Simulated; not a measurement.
C3H9GeN (SMILES C=C[CH2][GeH2][NH2])

The calculation's input:

```
crystal:
  periodic: [false, false, false]
  atoms:
    - { symbol: C, position_ang: [-2.0347, -0.2886, 0.7652] }
    - { symbol: C, position_ang: [-1.4399, -0.3033, -0.4152] }
    - { symbol: C, position_ang: [-0.1497, -1.0, -0.5647] }
    - { symbol: Ge, position_ang: [1.3648, 0.0086, 0.3529] }
    - { symbol: "N", position_ang: [1.3996, 1.7063, -0.3825] }
    - { symbol: H, position_ang: [-3.0431, 0.2741, 0.8173] }
    - { symbol: H, position_ang: [-1.6365, -0.6935, 1.6509] }
    - { symbol: H, position_ang: [-1.852, 0.1624, -1.3009] }
    - { symbol: H, position_ang: [0.1522, -1.0622, -1.5838] }
    - { symbol: H, position_ang: [-0.1783, -2.025, -0.1042] }
    - { symbol: H, position_ang: [0.9588, 0.0932, 1.8907] }
    - { symbol: H, position_ang: [2.6639, -0.7222, 0.1774] }
    - { symbol: H, position_ang: [1.5991, 1.6266, -1.3881] }
    - { symbol: H, position_ang: [2.1829, 2.1943, 0.1138] }
basis:
  gaussian: { orbitals: def2-mTZVP }
hamiltonian:
  xc: pbe0
relax:
  f_tol: 0.015
  max_steps: 40
output:
  orbitals: {}
```

Run with:

```sh
dft run input.yaml --threads 2 --pin off --max-ram 3072MiB --backend cpu --events-out ev --progress --plain --runs-dir out
```

The fields are those of the relaxed geometry.

All numbers below come from an electronic-structure code, RKS PBE0/def2-mTZVP.

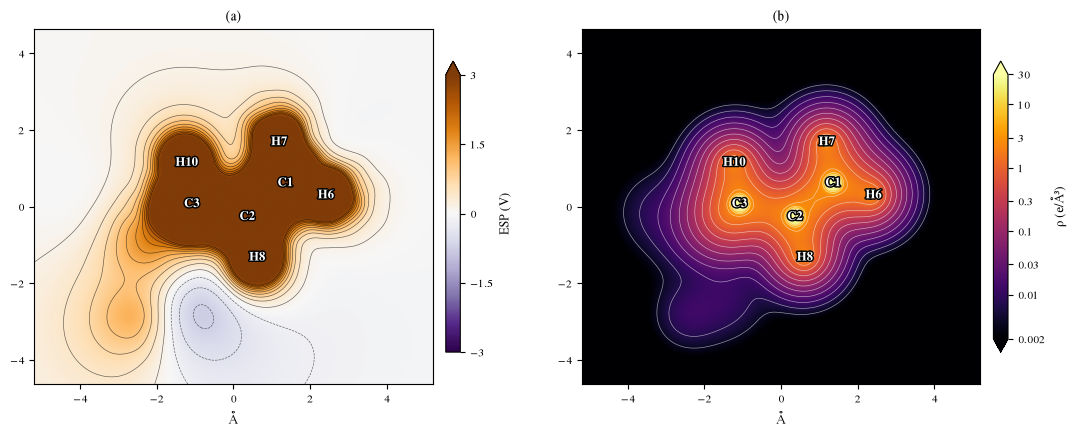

Figure 1. (a) electrostatic potential; (b) total electron density on the plane of atoms C3, C2 and H8.

### Read the bonding off the picture.

The section cuts through C and H sites. C–C (1.33 Å): ρ at the midpoint is about 2.3 e/Å³. C–C (1.49 Å): ρ at the midpoint is about 1.7 e/Å³. C–H (1.08 Å): ρ is about 2 e/Å³ halfway. In this plane, outside the dense part of the molecule, the potential is most negative (−0.8 V) near N5, which lies off the plane.

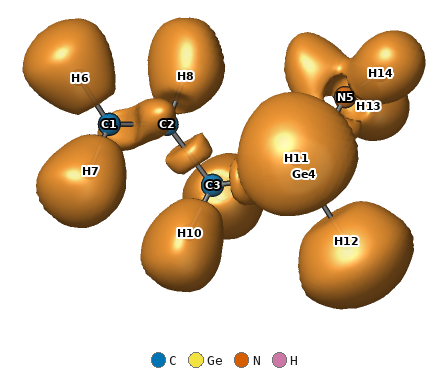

Figure 2. Isosurface of the ELF at 0.8 (orange), seen across its widest extent. Only the valence region is drawn (cores and ρ < 0.01 e/Å³ removed).

### Describe the localisation domains.

At this value the surface marks out two regions between bonded C–C atoms (shared pairs), seven regions around hydrogen nuclei, one lobe of the valence shell of C pointing towards Ge (polar bonds) and one joined region spread over several atoms (H, N), in which their bonds and any lone pairs are merged. Profiles from the grid: C–C (1.33 Å): the ELF peaks at about 0.95 between the atoms: a multiple bond. Ge–N (1.85 Å): the ELF peaks at about 0.90 in the valence shell of N, 0.6 Å from its nucleus, and is about 0.45 at the midpoint.

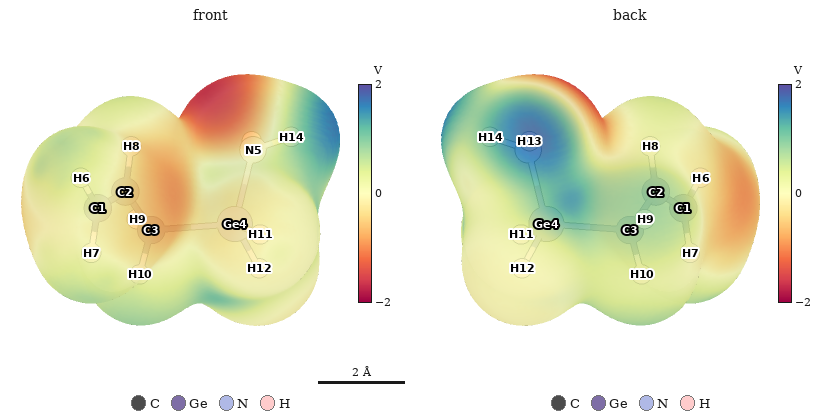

Figure 3. The molecular electrostatic potential painted on the density surface at 0.002 e/bohr³, seen from the front and from behind; red is negative and blue positive.

### Describe the electrostatic potential map.

The most negative region (about −1.6 V) lies over N5, the most positive (about +1.7 V) over H13 and H14. N5 is a likely acceptor of a hydrogen bond.

The PBE0/def2-mTZVP relaxation behind this (14 atoms in its input) took 50 s (wall time) on 2 threads of Intel Xeon 6975P-C (Granite Rapids), with a peak memory of 0.42 GiB. The host was shared with other jobs. The program was a development build.
